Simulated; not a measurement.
# The pair BrH···C₂H₂: a pair, distance and turn

How does the energy of the pair BrH···C₂H₂ change over two coordinates at once? A grid of runs gives the map.

The runs use an electronic-structure code; RKS BHLYP-D4/def2-TZVPD.

## 1. The system as given

6 atoms, charge 0, spin multiplicity 1.

Atoms are counted from 1 here; the program's logs count them from 0.

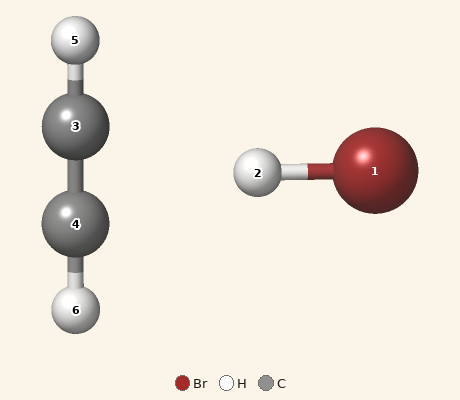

As it starts; bromine red, hydrogen white, carbon grey; atoms are numbered from 1 in the order of the file.

As a file:

```xyz
6

Br    0.2545   -1.0023   -2.5101
H     0.1191   -0.4679   -1.1649
C    -0.1661    0.9285    0.6890
C    -0.0202   -0.1938    1.1474
H    -0.2984    1.9244    0.2888
H     0.1112   -1.1888    1.5499
```

This geometry comes from a loose relaxation at PBE in a small basis, which is not shown.

## 2. Relaxing the molecule

input.yaml reads:

```yaml
crystal:
  periodic: [false, false, false]
  atoms:
    - { symbol: Br, position_ang: [0.254458, -1.002273, -2.51013] }
    - { symbol: H, position_ang: [0.119077, -0.467901, -1.164888] }
    - { symbol: C, position_ang: [-0.166131, 0.92852, 0.688988] }
    - { symbol: C, position_ang: [-0.020185, -0.193794, 1.147381] }
    - { symbol: H, position_ang: [-0.298431, 1.924354, 0.288828] }
    - { symbol: H, position_ang: [0.111213, -1.188805, 1.549921] }
basis:
  gaussian: { orbitals: def2-TZVPD }
hamiltonian:
  xc: { name: BHLYP }
  dispersion: d4
output:
  forces: true
relax:
  f_tol: 0.003
  max_steps: 120
```

Run with:

```
> dft run input.yaml --threads 1 --pin off --max-ram 2560MiB --backend cpu --events-out ev --progress --plain --runs-dir out
```

Output:

```text
Warning: RAYON_NUM_THREADS=1 ignored (pool sized by the plan → 1); use --threads N
The last accepted step is kept in <dir> (removed where the run ends without a failure and the disk answers)
Engine: dft, aarch64-unknown-linux-gnu
Functional definition: BHLYP
  parameter a = 0.5
  exchange = (1 - a)*b88_x + a*exact_x
  correlation = lyp_c
1107 factors; their error is unknown
mean field evaluation 1: about -72162.9838 eV, gradient 3.3e1 eV
mean field evaluation 2: about -72164.2091 eV, gradient 2.3e1 eV
mean field evaluation 4: about -72165.5211 eV, gradient 4.9e-1 eV
mean field evaluation 8: about -72166.1762 eV, gradient 8.5e-1 eV
mean field evaluation 16: about -72166.1767 eV, gradient 1.7e-4 eV
mean field -72166.17673194 eV, -2652.0580789072 hartree, gradient 1.2e-5 eV, S^2 0.000000; 0 other end points of the search recorded, 0 dependent functions left out
the calculation of the forces begins
reference -72166.17690182 eV, -2652.0580851505 hartree; 25, 25 occupied and 133, 133 virtual orbitals, 1107 factors
relax step   1: F+E_penalty+E_count = -72166.26744281 eV  Δ(F+E_penalty+E_count) = +0.000e0 eV  max|allowed force component| = 2.427e0 eV/Å  Δτ_max = 0.0000 Å  (34 SCF iters, accepted)
these checks for a lower state are left out or cut short: starts, cluster_reference, orbital_swaps, neighbouring_geometries, increment
1107 factors; their error is unknown
mean field -72166.28575229 eV, -2652.0620853315 hartree, gradient 2.8e-5 eV, S^2 0.000000; 0 other end points of the search recorded, 0 dependent functions left out
the calculation of the forces begins
reference -72166.28592415 eV, -2652.0620916469 hartree; 25, 25 occupied and 133, 133 virtual orbitals, 1107 factors
relax step   2: F+E_penalty+E_count = -72166.36771472 eV  Δ(F+E_penalty+E_count) = -1.003e-1 eV  max|allowed force component| = 4.262e-1 eV/Å  Δτ_max = 0.1757 Å  (35 SCF iters, accepted)
these checks for a lower state are left out or cut short: starts, cluster_reference, orbital_swaps, neighbouring_geometries, increment
1107 factors; their error is unknown
mean field evaluation 32: about -72166.2790 eV, gradient 2.0e-5 eV
mean field -72166.27898993 eV, -2652.0618368191 hartree, gradient 2.0e-5 eV, S^2 0.000000; 0 other end points of the search recorded, 0 dependent functions left out
the calculation of the forces begins
reference -72166.27915896 eV, -2652.0618430309 hartree; 25, 25 occupied and 133, 133 virtual orbitals, 1107 factors
relax step   3: F+E_penalty+E_count = -72166.36861913 eV  Δ(F+E_penalty+E_count) = -9.044e-4 eV  max|allowed force component| = 3.237e-1 eV/Å  Δτ_max = 0.1350 Å  (37 SCF iters, accepted)
these checks for a lower state are left out or cut short: starts, cluster_reference, orbital_swaps, neighbouring_geometries, increment
1107 factors; their error is unknown
mean field -72166.28669175 eV, -2652.0621198559 hartree, gradient 9.9e-6 eV, S^2 0.000000; 0 other end points of the search recorded, 0 dependent functions left out
the calculation of the forces begins
reference -72166.28686221 eV, -2652.0621261199 hartree; 25, 25 occupied and 133, 133 virtual orbitals, 1107 factors
relax step   4: F+E_penalty+E_count = -72166.37223839 eV  Δ(F+E_penalty+E_count) = -3.619e-3 eV  max|allowed force component| = 7.706e-2 eV/Å  Δτ_max = 0.0706 Å  (37 SCF iters, accepted)
these checks for a lower state are left out or cut short: starts, cluster_reference, orbital_swaps, neighbouring_geometries, increment
1107 factors; their error is unknown
mean field -72166.28676761 eV, -2652.0621226438 hartree, gradient 1.9e-5 eV, S^2 0.000000; 0 other end points of the search recorded, 0 dependent functions left out
the calculation of the forces begins
reference -72166.28693808 eV, -2652.0621289083 hartree; 25, 25 occupied and 133, 133 virtual orbitals, 1107 factors
relax step   5: F+E_penalty+E_count = -72166.37228159 eV  Δ(F+E_penalty+E_count) = -4.319e-5 eV  max|allowed force component| = 1.465e-3 eV/Å  Δτ_max = 0.0016 Å  (38 SCF iters, accepted)
1107 factors; their error is unknown
mean field evaluation 64: about -72166.2868 eV, gradient 4.5e-3 eV
mean field -72166.28676761 eV, -2652.0621226438 hartree, gradient 2.0e-5 eV, S^2 0.000000; 1 other end points of the search recorded, 0 dependent functions left out
the calculation of the forces begins
reference -72166.28693808 eV, -2652.0621289083 hartree; 25, 25 occupied and 133, 133 virtual orbitals, 1107 factors
Total energy: -72166.37245205 eV, -2652.0652714888 hartree
Atom 0 at     0.262425    -1.030855    -2.592040 Å, force     0.000059    -0.000223    -0.000492 eV/Å
Atom 1 at     0.129484    -0.508420    -1.278789 Å, force    -0.000065     0.000278     0.000368 eV/Å
Atom 2 at    -0.169245     0.929163     0.742122 Å, force    -0.000687     0.000894     0.000128 eV/Å
Atom 3 at    -0.026326    -0.160975     1.189563 Å, force     0.000824    -0.001414    -0.001465 eV/Å
Atom 4 at    -0.297060     1.901296     0.347894 Å, force     0.000278    -0.000706     0.000593 eV/Å
Atom 5 at     0.100723    -1.130107     1.591350 Å, force    -0.000408     0.001170     0.000868 eV/Å
Dipole moment:    -0.031150     0.122392     0.307643 e Å
```

Run time: 42 s. Hardware: 1 thread of Arm Neoverse V1, shared host; peak memory 0.31 GiB.

Relaxation path:

| step | energy from step 1 (eV) | largest force component (eV/Å) |
| --- | --- | --- |
| 1 | 0.0000 | 2.4266 |
| 2 | -0.1003 | 0.4262 |
| 3 | -0.1012 | 0.3237 |
| 4 | -0.1048 | 0.0771 |
| 5 | -0.1048 | 0.0015 |

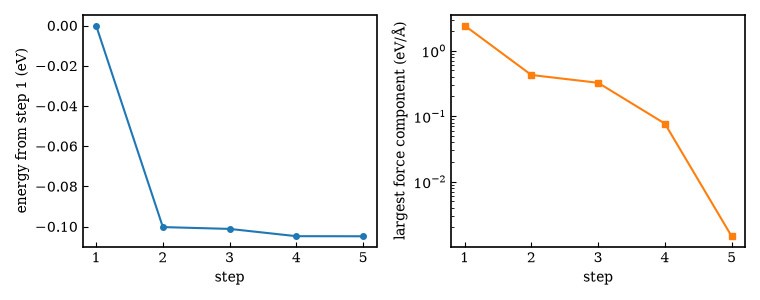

Energy and force, step by step.

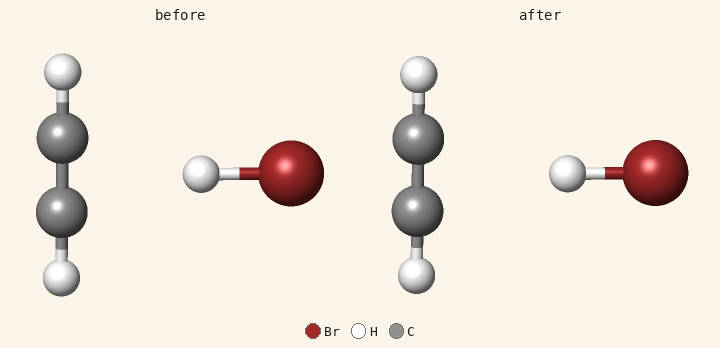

The geometry before (left) and after (right).

Bonds that changed most:

| bond | before (Å) | after (Å) | change (Å) |
| --- | --- | --- | --- |
| Br1–H2 | 1.454 | 1.420 | -0.034 |
| C3–C4 | 1.221 | 1.187 | -0.034 |
| C4–H6 | 1.081 | 1.057 | -0.025 |
| C3–H5 | 1.081 | 1.057 | -0.025 |

## 3. The part C₂H₂ alone

input.yaml reads:

```yaml
crystal:
  periodic: [false, false, false]
  atoms:
    - { symbol: C, position_ang: [-0.169245, 0.929163, 0.742122] }
    - { symbol: C, position_ang: [-0.026326, -0.160975, 1.189563] }
    - { symbol: H, position_ang: [-0.29706, 1.901296, 0.347894] }
    - { symbol: H, position_ang: [0.100723, -1.130107, 1.59135] }
basis:
  gaussian: { orbitals: def2-TZVPD }
hamiltonian:
  xc: { name: BHLYP }
  dispersion: d4
output:
  forces: true
```

Run with:

```
> dft run input.yaml --threads 1 --pin off --max-ram 2560MiB --backend cpu --events-out ev --progress --plain --runs-dir out
```

Output:

```text
Warning: RAYON_NUM_THREADS=1 ignored (pool sized by the plan → 1); use --threads N
[... 5 set-up lines as earlier in the session ...]
560 factors; their error is unknown
mean field evaluation 1: about -2100.7893 eV, gradient 3.5e1 eV
mean field evaluation 2: about -2102.1442 eV, gradient 2.5e1 eV
mean field evaluation 4: about -2103.7127 eV, gradient 4.6e-2 eV
mean field evaluation 8: about -2103.7257 eV, gradient 9.1e-4 eV
mean field -2103.72569397 eV, -77.3104932970 hartree, gradient 3.2e-5 eV, S^2 0.000000; 0 other end points of the search recorded, 0 dependent functions left out
the calculation of the forces begins
reference -2103.72582036 eV, -77.3104979418 hartree; 7, 7 occupied and 85, 85 virtual orbitals, 560 factors
Total energy: -2103.75812190 eV, -77.3116850014 hartree
Atom 0 at    -0.169245     0.929163     0.742122 Å, force     0.006229    -0.055325     0.033936 eV/Å
Atom 1 at    -0.026326    -0.160975     1.189563 Å, force    -0.007970     0.062176    -0.016854 eV/Å
Atom 2 at    -0.297060     1.901296     0.347894 Å, force     0.004559    -0.029881     0.001850 eV/Å
Atom 3 at     0.100723    -1.130107     1.591350 Å, force    -0.002818     0.023031    -0.018932 eV/Å
Dipole moment:    -0.000168     0.000660     0.001663 e Å
```

Wall time 1.3 s (1 thread of Arm Neoverse V1, shared host); peak memory 0.11 GiB.

## 4. Reference: HBr by itself

input.yaml reads:

```yaml
crystal:
  periodic: [false, false, false]
  atoms:
    - { symbol: Br, position_ang: [0.262425, -1.030855, -2.59204] }
    - { symbol: H, position_ang: [0.129484, -0.50842, -1.278789] }
basis:
  gaussian: { orbitals: def2-TZVPD }
hamiltonian:
  xc: { name: BHLYP }
  dispersion: d4
output:
  forces: true
```

Run with:

```
> dft run input.yaml --threads 1 --pin off --max-ram 2560MiB --backend cpu --events-out ev --progress --plain --runs-dir out
```

Output:

```text
Warning: RAYON_NUM_THREADS=1 ignored (pool sized by the plan → 1); use --threads N
[... 5 set-up lines as earlier in the session ...]
547 factors; their error is unknown
mean field evaluation 1: about -70061.6791 eV, gradient 6.5e0 eV
mean field evaluation 2: about -70061.7936 eV, gradient 4.1e0 eV
mean field evaluation 4: about -70061.8363 eV, gradient 1.4e-1 eV
mean field evaluation 8: about -70062.4845 eV, gradient 1.2e-1 eV
mean field -70062.48451312 eV, -2574.7488157994 hartree, gradient 1.5e-5 eV, S^2 0.000000; 0 other end points of the search recorded, 0 dependent functions left out
the calculation of the forces begins
reference -70062.48463323 eV, -2574.7488202134 hartree; 18, 18 occupied and 48, 48 virtual orbitals, 547 factors
Total energy: -70062.49249230 eV, -2574.7491090288 hartree
Atom 0 at     0.262425    -1.030855    -2.592040 Å, force    -0.016984     0.066746     0.167780 eV/Å
Atom 1 at     0.129484    -0.508420    -1.278789 Å, force     0.016984    -0.066746    -0.167780 eV/Å
Dipole moment:    -0.017371     0.068263     0.171594 e Å
```

Run time: 1.1 s. Hardware: 1 thread of Arm Neoverse V1, shared host; peak memory 0.1 GiB.

## 5. Setting up the map

First coordinate, distance C4···Br1: 9 values from 3.269 to 4.669 Å. Second coordinate, turn of Br1, H2 about its own atom Br1: 8 values from −180 to 135 °, periodic.

Nothing else is relaxed (both partners rigid). Energies count from the two partners far apart, frozen as in the relaxed pair, each in its own basis (no counterpoise correction). Points are written as (first, second).

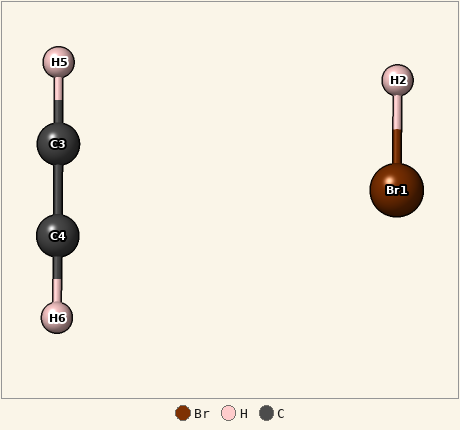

The geometry at (4.430 Å, −90°).

Below, 3 of the grid's runs; all are launched alike.

## 6. The run at (3.994 Å, 0°)

input.yaml reads:

```yaml
crystal:
  periodic: [false, false, false]
  atoms:
    - { symbol: Br, position_ang: [0.270062, -1.053861, -2.692053] }
    - { symbol: H, position_ang: [0.137121, -0.531426, -1.378802] }
    - { symbol: C, position_ang: [-0.169245, 0.929163, 0.742122] }
    - { symbol: C, position_ang: [-0.026326, -0.160975, 1.189563] }
    - { symbol: H, position_ang: [-0.29706, 1.901296, 0.347894] }
    - { symbol: H, position_ang: [0.100723, -1.130107, 1.59135] }
basis:
  gaussian: { orbitals: def2-TZVPD }
hamiltonian:
  xc: { name: BHLYP }
  dispersion: d4
output:
  forces: true
```

Run with:

```
> dft run input.yaml --threads 1 --pin off --max-ram 2560MiB --backend cpu --events-out ev --progress --plain --runs-dir out
```

Output:

```text
Warning: RAYON_NUM_THREADS=1 ignored (pool sized by the plan → 1); use --threads N
[... 5 set-up lines as earlier in the session ...]
1107 factors; their error is unknown
mean field evaluation 1: about -72162.7374 eV, gradient 3.5e1 eV
mean field evaluation 2: about -72164.1151 eV, gradient 2.5e1 eV
mean field evaluation 4: about -72165.6316 eV, gradient 3.1e-1 eV
mean field evaluation 8: about -72166.2879 eV, gradient 8.5e-1 eV
mean field evaluation 16: about -72166.2885 eV, gradient 1.0e-4 eV
mean field -72166.28846453 eV, -2652.0621850043 hartree, gradient 2.5e-5 eV, S^2 0.000000; 0 other end points of the search recorded, 0 dependent functions left out
the calculation of the forces begins
reference -72166.28863643 eV, -2652.0621913213 hartree; 25, 25 occupied and 133, 133 virtual orbitals, 1107 factors
Total energy: -72166.37030598 eV, -2652.0651926222 hartree
Atom 0 at     0.270062    -1.053861    -2.692053 Å, force    -0.004605     0.018467     0.044289 eV/Å
Atom 1 at     0.137121    -0.531426    -1.378802 Å, force     0.001133    -0.005551    -0.007505 eV/Å
Atom 2 at    -0.169245     0.929163     0.742122 Å, force     0.001511    -0.008383    -0.019293 eV/Å
Atom 3 at    -0.026326    -0.160975     1.189563 Å, force     0.002523    -0.006804    -0.022823 eV/Å
Atom 4 at    -0.297060     1.901296     0.347894 Å, force     0.000261    -0.001561     0.004006 eV/Å
Atom 5 at     0.100723    -1.130107     1.591350 Å, force    -0.000822     0.003832     0.001325 eV/Å
Dipole moment:    -0.029462     0.115295     0.292626 e Å
```

Run time: 6.6 s. Hardware: 1 thread of Arm Neoverse V1, shared host; peak memory 0.3 GiB.

That is −120 meV from the zero.

## 7. Point (4.430 Å, −90°)

input.yaml, as its differences from that of step 6:

```diff
@@ -3,4 +3,4 @@
   atoms:
-    - { symbol: Br, position_ang: [0.270062, -1.053861, -2.692053] }
-    - { symbol: H, position_ang: [0.137121, -0.531426, -1.378802] }
+    - { symbol: Br, position_ang: [0.302417, -1.151332, -3.115785] }
+    - { symbol: H, position_ang: [0.131525, 0.152097, -3.651611] }
     - { symbol: C, position_ang: [-0.169245, 0.929163, 0.742122] }
```

Run with:

```
> dft run input.yaml --threads 1 --pin off --max-ram 2560MiB --backend cpu --events-out ev --progress --plain --runs-dir out
```

Output:

```text
Warning: RAYON_NUM_THREADS=1 ignored (pool sized by the plan → 1); use --threads N
[... 5 set-up lines as earlier in the session ...]
1107 factors; their error is unknown
mean field evaluation 1: about -72162.4397 eV, gradient 3.6e1 eV
mean field evaluation 2: about -72163.9001 eV, gradient 2.6e1 eV
mean field evaluation 4: about -72165.5327 eV, gradient 5.6e-1 eV
mean field evaluation 8: about -72166.1906 eV, gradient 1.7e-1 eV
mean field evaluation 16: about -72166.1906 eV, gradient 2.7e-5 eV
mean field -72166.19062282 eV, -2652.0585893878 hartree, gradient 2.7e-5 eV, S^2 0.000000; 0 other end points of the search recorded, 0 dependent functions left out
the calculation of the forces begins
reference -72166.19080837 eV, -2652.0585962065 hartree; 25, 25 occupied and 133, 133 virtual orbitals, 1107 factors
Total energy: -72166.25291610 eV, -2652.0608786236 hartree
Atom 0 at     0.302417    -1.151332    -3.115785 Å, force    -0.022468     0.171786    -0.071936 eV/Å
Atom 1 at     0.131525     0.152097    -3.651611 Å, force     0.022813    -0.174832     0.074477 eV/Å
Atom 2 at    -0.169245     0.929163     0.742122 Å, force     0.007200    -0.063295     0.038962 eV/Å
Atom 3 at    -0.026326    -0.160975     1.189563 Å, force    -0.010526     0.080520    -0.020804 eV/Å
Atom 4 at    -0.297060     1.901296     0.347894 Å, force     0.005588    -0.038143     0.006516 eV/Å
Atom 5 at     0.100723    -1.130107     1.591350 Å, force    -0.002607     0.023963    -0.027214 eV/Å
Dipole moment:    -0.022259     0.165854    -0.056016 e Å
```

It took 6.2 s on 1 thread of Arm Neoverse V1, shared host; peak memory 0.29 GiB.

That is −2.3 meV from the zero.

## 8. Point (4.430 Å, −45°)

input.yaml, as its differences from that of step 7:

```diff
@@ -4,3 +4,3 @@
     - { symbol: Br, position_ang: [0.302417, -1.151332, -3.115785] }
-    - { symbol: H, position_ang: [0.131525, 0.152097, -3.651611] }
+    - { symbol: H, position_ang: [0.087552, 0.139745, -2.566063] }
     - { symbol: C, position_ang: [-0.169245, 0.929163, 0.742122] }
```

Run with:

```
> dft run input.yaml --threads 1 --pin off --max-ram 2560MiB --backend cpu --events-out ev --progress --plain --runs-dir out
```

Output:

```text
Warning: RAYON_NUM_THREADS=1 ignored (pool sized by the plan → 1); use --threads N
[... 5 set-up lines as earlier in the session ...]
1107 factors; their error is unknown
mean field evaluation 1: about -72162.4891 eV, gradient 3.6e1 eV
mean field evaluation 2: about -72163.9388 eV, gradient 2.6e1 eV
mean field evaluation 4: about -72165.5524 eV, gradient 9.3e-1 eV
mean field evaluation 8: about -72166.2136 eV, gradient 1.8e-1 eV
mean field evaluation 16: about -72166.2136 eV, gradient 2.8e-5 eV
mean field -72166.21363647 eV, -2652.0594351238 hartree, gradient 2.8e-5 eV, S^2 0.000000; 0 other end points of the search recorded, 0 dependent functions left out
the calculation of the forces begins
reference -72166.21381765 eV, -2652.0594417821 hartree; 25, 25 occupied and 133, 133 virtual orbitals, 1107 factors
Total energy: -72166.27893806 eV, -2652.0618349130 hartree
Atom 0 at     0.302417    -1.151332    -3.115785 Å, force    -0.028106     0.172431     0.059415 eV/Å
Atom 1 at     0.087552     0.139745    -2.566063 Å, force     0.029817    -0.192634    -0.028853 eV/Å
Atom 2 at    -0.169245     0.929163     0.742122 Å, force     0.005797    -0.045103     0.008274 eV/Å
Atom 3 at    -0.026326    -0.160975     1.189563 Å, force    -0.008058     0.069580    -0.040774 eV/Å
Atom 4 at    -0.297060     1.901296     0.347894 Å, force     0.001783    -0.018458     0.027339 eV/Å
Atom 5 at     0.100723    -1.130107     1.591350 Å, force    -0.001233     0.014183    -0.025402 eV/Å
Dipole moment:    -0.028268     0.158836     0.111081 e Å
```

It took 6.2 s on 1 thread of Arm Neoverse V1, shared host; peak memory 0.3 GiB.

On the map this point reads −28 meV.

## 9. All points together

72 points were computed. Energies in meV, from the two partners far apart, frozen as in the relaxed pair, each in its own basis (no counterpoise correction):

```csv
"turn of Br1, H2 about its own atom Br1 (°) ↓, distance C4···Br1 (Å) →",3.269,3.345,3.470,3.623,3.799,3.994,4.204,4.430,4.669
135,63,39,12,−8,−17,−20,−18,−14,−10
90,163,124,77,40,16,3,−2,−3,−2
45,161,111,50,5,−23,−35,−37,−33,−28
0,102,32,−46,−97,−120,−120,−107,−89,−70
−45,146,97,41,−1,−24,−33,−33,−28,−22
−90,160,121,75,39,15,3,−2,−2,−1
−135,80,52,19,−4,−17,−21,−19,−16,−12
−180,−42,−52,−61,−62,−58,−50,−40,−30,−22
```

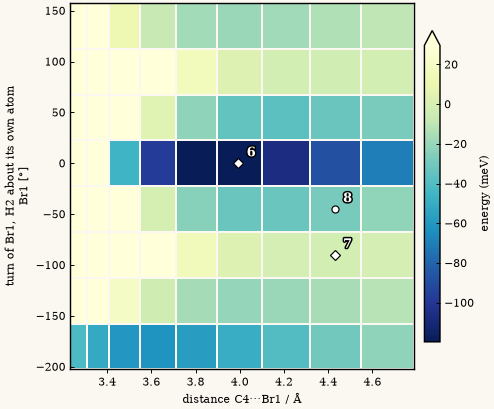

The map; numbers mark the steps of this session that print a point's run. In the figure: one coloured cell a grid point, one colour for all values above the top of the scale.

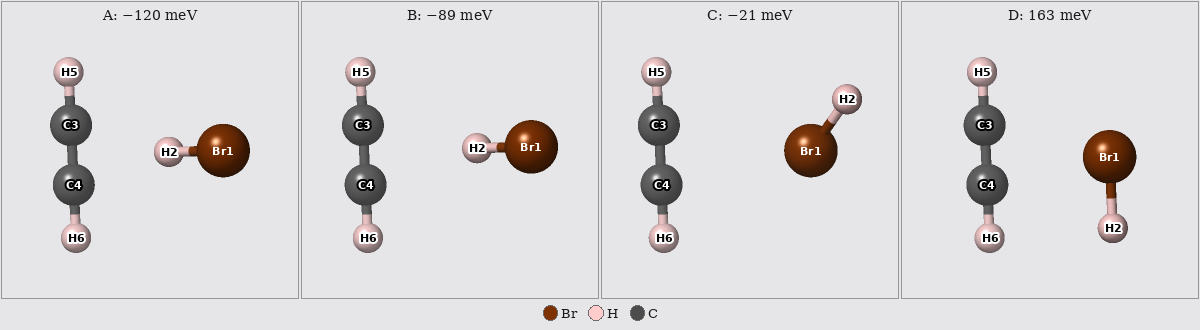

Structures on the grid, at one scale: A at (3.994 Å, 0°); B at (4.430 Å, 0°); C at (3.994 Å, −135°); D at (3.269 Å, 90°).

The largest force on an atom (eV/Å) at each point:

| turn of Br1, H2 about its own atom Br1 (°) ↓, distance C4···Br1 (Å) → | 3.269 | 3.345 | 3.470 | 3.623 | 3.799 | 3.994 | 4.204 | 4.430 | 4.669 |
| --- | --- | --- | --- | --- | --- | --- | --- | --- | --- |
| 135 | 0.48 | 0.41 | 0.33 | 0.27 | 0.23 | 0.20 | 0.19 | 0.18 | 0.18 |
| 90 | 0.63 | 0.51 | 0.37 | 0.27 | 0.22 | 0.20 | 0.19 | 0.19 | 0.19 |
| 45 | 0.48 | 0.39 | 0.33 | 0.29 | 0.25 | 0.22 | 0.20 | 0.19 | 0.19 |
| 0 | 0.96 | 0.74 | 0.46 | 0.23 | 0.06 | 0.05 | 0.11 | 0.14 | 0.16 |
| −45 | 0.48 | 0.38 | 0.33 | 0.28 | 0.25 | 0.22 | 0.21 | 0.20 | 0.19 |
| −90 | 0.63 | 0.51 | 0.37 | 0.27 | 0.22 | 0.20 | 0.19 | 0.19 | 0.19 |
| −135 | 0.50 | 0.43 | 0.34 | 0.27 | 0.23 | 0.20 | 0.19 | 0.18 | 0.18 |
| −180 | 0.26 | 0.22 | 0.17 | 0.15 | 0.16 | 0.17 | 0.17 | 0.18 | 0.18 |

## 10. Summary of results

| quantity | value |
| --- | --- |
| lowest point | (3.994 Å, 0°), −120 meV |
| highest computed point | (3.269 Å, 90°), 283 meV above the lowest |
| largest force on an atom (eV/Å) | 0.05 at (3.994 Å, 0°) to 0.96 at (3.269 Å, 0°); 0.05 at the lowest point |
| time for the whole task | 8.8 min on 1 thread, shared host |

What this shows: The lowest computed point is at (3.994 Å, 0°), −120 meV from the two partners far apart, frozen as in the relaxed pair, each in its own basis (no counterpoise correction). The grid is coarse, so the true minimum lies between grid points and may sit elsewhere than the lowest one. The highest computed point, (3.269 Å, 90°), lies 283 meV above the lowest. Between some neighbouring points the energy changes steeply; a change of electronic state there was not ruled out. Without a counterpoise correction the wells come out somewhat too deep.
